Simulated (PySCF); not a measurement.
# Run report: C$_{4}$H$_{8}$FSe (charge +1), NMR shielding calculation

- system: C$_{4}$H$_{8}$FSe, charge +1
- method: GIAO CAM-B3LYP/pcSseg-1 NMR shielding, non-relativistic, IEF-PCM chloroform (PySCF 2.14.0)

The geometry comes from this level: GFN2-xTB, coordinate held. Figures and captions count atoms from 1; the log counts them from 0 in places.

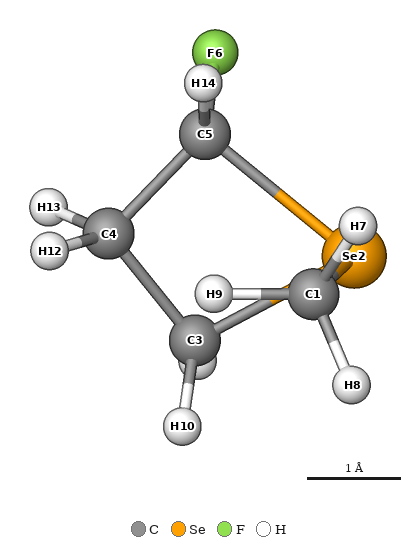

Fig. 1: The structure (ball-and-stick view, seen at a tilt; atoms are numbered from 1 in the order of the input).

**Input file**
```
{"job": {"kind": "nmr", "xc": "CAM-B3LYP", "basis": "pcSseg-1", "solvent": "chloroform", "every": 1, "pop": false}, "charge": 1, "multiplicity": 1}
C      1.759094     0.506515    -0.108042
Se     0.694229    -1.008627    -0.780891
C     -0.231152    -1.083855     1.012492
C     -1.181418     0.080436     0.772132
C     -0.928849     0.289574    -0.708404
F     -1.907433    -0.185753    -1.482678
H      2.068570     1.121603    -0.952837
H      2.657233     0.113259     0.367136
H      1.182440     1.089559     0.599033
H      0.489035    -0.972977     1.821292
H     -0.744585    -2.040609     1.115936
H     -0.960239     0.965320     1.365660
H     -2.224280    -0.183349     0.951592
H     -0.650843     1.284013    -1.072761
```

The first line tells a small driver script what to run in PySCF; the rest is the geometry in Å.

Launched with:
```bash
OMP_NUM_THREADS=1 python <driver script> task.json out
```

**What the program printed**
```
coarse grid: 53128 points
cycle   1  E = -2658.0302326804  dE =  6.767e-03  |g| = 9.460e-01  |ddm| = 3.394e+00
cycle   2  E = -2658.0137075316  dE =  1.653e-02  |g| = 9.185e-01  |ddm| = 1.077e+00
cycle   3  E = -2658.1188052920  dE = -1.051e-01  |g| = 1.581e-01  |ddm| = 6.062e-01
cycle   4  E = -2658.1220211871  dE = -3.216e-03  |g| = 4.943e-02  |ddm| = 9.501e-02
cycle   5  E = -2658.1222766117  dE = -2.554e-04  |g| = 4.949e-03  |ddm| = 3.331e-02
cycle   6  E = -2658.1222815946  dE = -4.983e-06  |g| = 2.738e-03  |ddm| = 6.855e-03
final grid: 112488 points
cycle   7  E = -2658.1223575366  dE = -2.281e-08  |g| = 2.939e-03  |ddm| = 4.192e-03
cycle   8  E = -2658.1223568686  dE =  6.679e-07  |g| = 3.499e-03  |ddm| = 4.566e-03
cycle   9  E = -2658.1223596309  dE = -2.762e-06  |g| = 2.600e-04  |ddm| = 2.541e-03
cycle  10  E = -2658.1223596411  dE = -1.016e-08  |g| = 3.901e-05  |ddm| = 1.910e-04
cycle  11  E = -2658.1223596423  dE = -1.184e-09  |g| = 3.128e-05  |ddm| = 1.245e-04
cycle  12  E = -2658.1223596425  dE = -2.206e-10  |g| = 5.365e-06  |ddm| = 3.945e-05
```

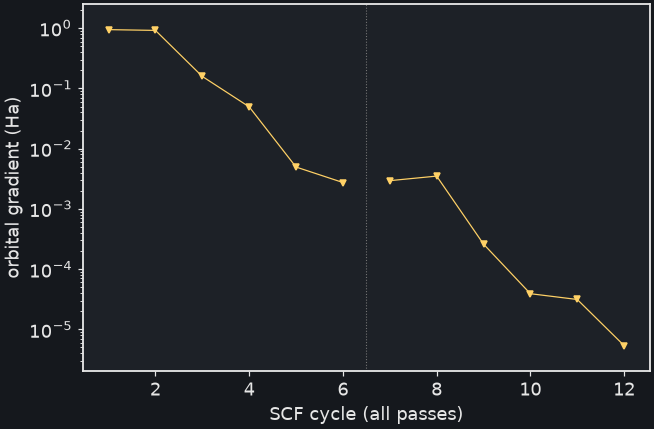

Fig. 2: Convergence of the self-consistent field: orbital gradient against the SCF cycle. The dotted line marks the change from a coarse to the final integration grid. The first 6 cycles use a coarse grid, the final grid takes over at cycle 7, and the field converges after 12 cycles in all.

```
converged SCF energy = -2658.1223596425

GIAO shielding tensors (ppm)
atom      isotropic    diamagn.    paramagn.     s11        s22        s33       span
  0 C      150.533     247.959     -97.426    126.981    138.608    186.008     59.027
  1 Se    1418.129    2999.846   -1581.717   1162.531   1373.138   1718.719    556.188
  2 C      138.512     247.792    -109.280    107.298    129.802    178.435     71.137
  3 C      146.351     250.709    -104.358    109.895    149.900    179.259     69.363
  4 C       56.376     243.913    -187.537     19.026     60.858     89.245     70.219
  5 F      302.235     470.652    -168.417    230.184    259.396    417.126    186.942
  6 H       28.380      27.930       0.450     23.295     25.131     36.713     13.418
  7 H       28.183      27.497       0.686     23.442     24.804     36.302     12.860
  8 H       28.552      30.410      -1.858     23.168     27.920     34.567     11.399
  9 H       28.079      28.783      -0.704     24.489     25.604     34.145      9.655
 10 H       27.042      28.041      -0.999     23.299     24.516     33.310     10.011
 11 H       27.420      29.404      -1.983     24.034     25.583     32.644      8.610
 12 H       27.850      27.922      -0.073     24.614     25.178     33.757      9.143
 13 H       25.029      28.858      -3.829     20.887     25.843     28.358      7.472
```

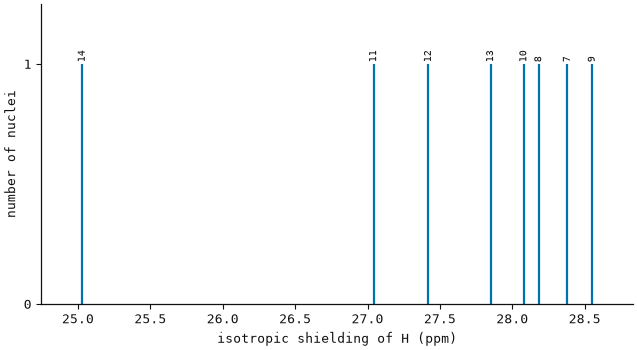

Fig. 3: Isotropic shieldings of the hydrogen nuclei in this fixed geometry, labelled by atom number; shielding grows to the right, so chemical shift grows to the left. The least shielded is H14 (25.0 ppm), the most shielded H9 (28.6 ppm).

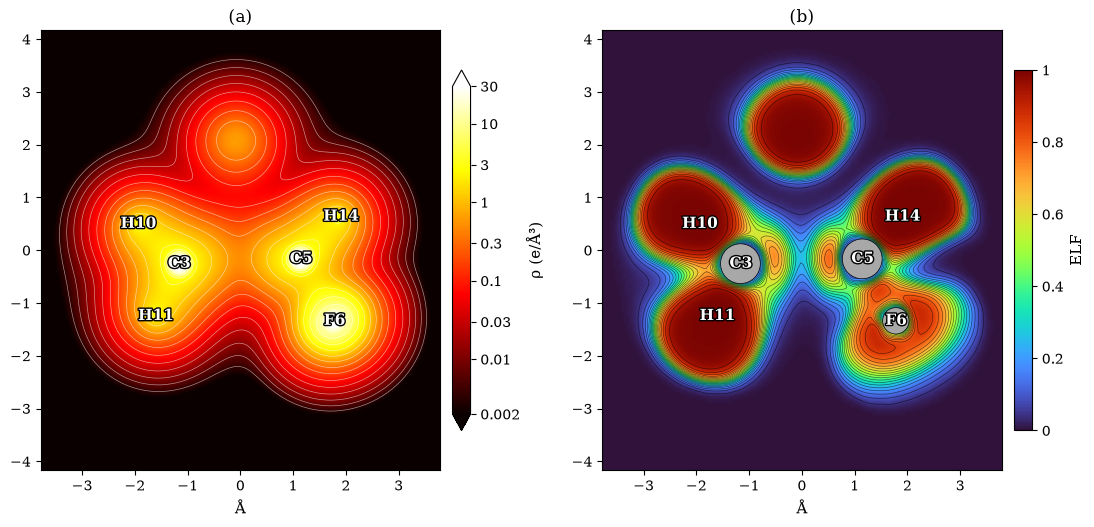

Fig. 4: (a) electron density; (b) ELF on the plane of atoms F6, C5 and H14. Grey discs, where drawn, cover atomic cores. The section cuts through C, F and H sites. C–H (1.09 Å): ρ at the midpoint is about 2.1 e/Å³; the ELF climbs to about 1 towards the hydrogen, as it does in any bond to H (a covalent bond by its length).

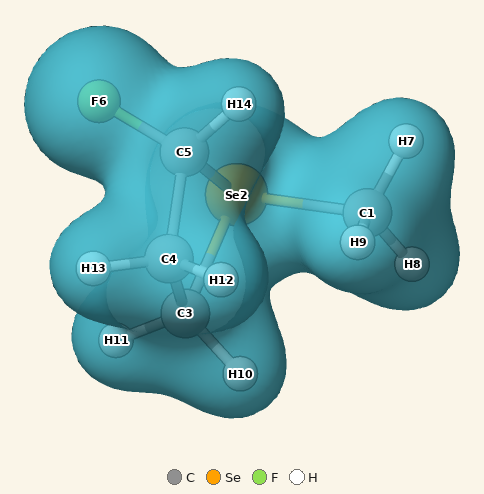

Fig. 5: Isosurface of the electron density at 0.2 e/Å³ (cyan), seen at an oblique angle. At this value the surface is in one piece. On the grid the lowest density along these lines, outside the cores, is 1.8 e/Å³ (C–F, 1.34 Å), 1.7 e/Å³ (C–C, 1.52 Å), 0.98 e/Å³ (C–Se, 1.97 Å) and 1.9 e/Å³ (C–H, 1.08 Å).

**Summary**

- outcome: converged
- total energy: −2658.122360 hartree
- HOMO: −11.65 eV
- LUMO: −2.12 eV
- isotropic shielding, C: 56.4 to 150.5 ppm
- isotropic shielding, Se: 1418.1 ppm
- isotropic shielding, F: 302.2 ppm
- isotropic shielding, H: 25.0 to 28.6 ppm
- hardware: 1 CPU thread, shared host
- wall time: 34 s
- peak memory: 0.86 GiB

Spin–orbit coupling is left out, which matters for the heavy atoms.

Hardware used: one thread of Arm Neoverse V2. The machine was shared with other jobs.
